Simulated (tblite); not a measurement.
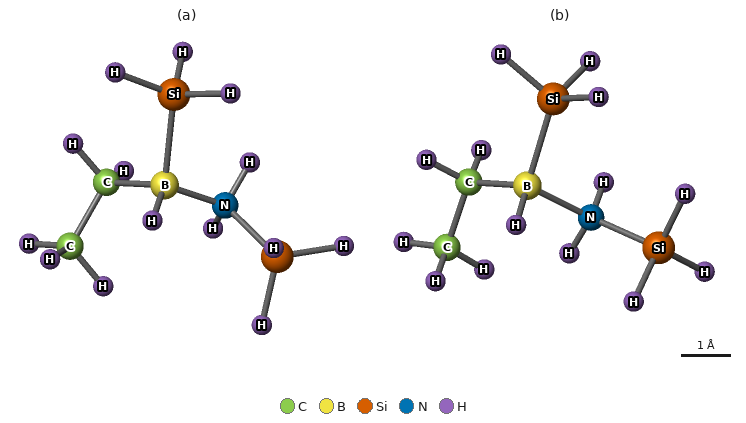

The structure of C2H14BNSi2 before (left) and after (right) a relaxation, at one scale.

Style: ball-and-stick. Shown at a tilt.

Level of theory: tblite 0.8.0, GFN2-xTB geometry optimisation, gas phase. 

Describe what moved and what it gained.

The energy falls by 16.5 kcal/mol in 203 geometry steps. The atom that moves furthest after the best rigid fit is an H atom (1.51 Å). By element the largest moves are H 1.51 Å, C 0.40 Å, N 0.29 Å, Si 0.26 Å, B 0.26 Å. Near-neighbour distances that change, for instance: B–N 1.508 → 1.691 Å, H–N 1.057 → 1.016 Å, C–H 1.123 → 1.090 Å, H–Si 1.458 → 1.489 Å. Among the angles between lasting bonds that change: B–Si–H 106.3° → 116.8°, H–Si–H 111.9° → 101.4°, B–N–H 110.4° → 101.8°. Among other motions, groups turn about N–Si by about 30°, B–N by about 25°, B–C by about 25°.

Time and hardware: the GFN2-xTB geometry optimisation behind this (20 atoms in its input) took 4.7 s on one thread of Intel Xeon at 2.5 GHz, with a peak memory of 0.18 GiB. The host was shared, so the time is rough.
